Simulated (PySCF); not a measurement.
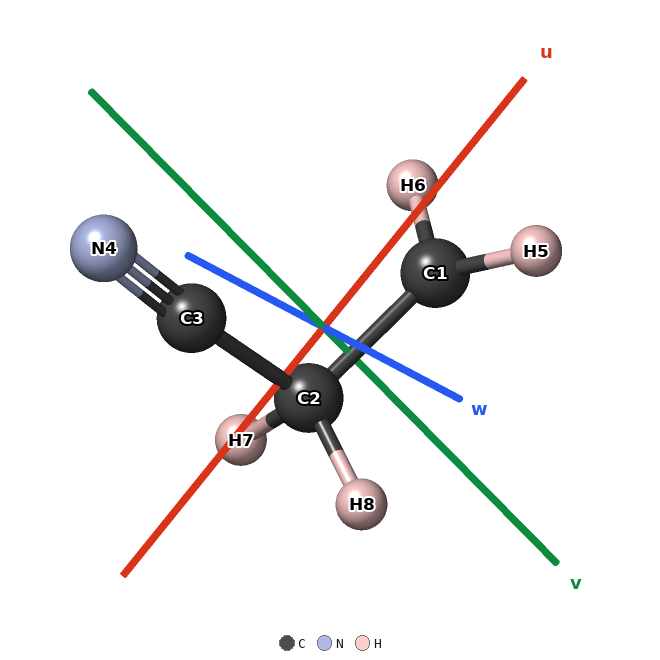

The lines u, v and w are the principal axes of the g tensor. The species is neutral and a spin doublet. Computed geometry: GFN2-xTB optimisation. No frequency run is at hand to confirm it as a minimum. Level of theory: UKS B3LYP, pcH-1 on C H N, non-relativistic, mean-field spin-orbit, GIAO (PySCF 2.14.0).

Question: Along which axis does g lie farthest from the free-electron value?

Answer: Along w: the shift is 643 ppm.

Give the principal values and shifts.

| axis | g | shift (ppm) |
| --- | --- | --- |
| u | 2.00274 | 424 |
| v | 2.00210 | −220 |
| w | 2.00296 | 643 |

Time and hardware: the PySCF run behind this (8 atoms in its input) took 7.9 s of wall time on one thread of Arm Neoverse V2, with a peak memory of 0.48 GiB. The host was shared, so the time is rough.
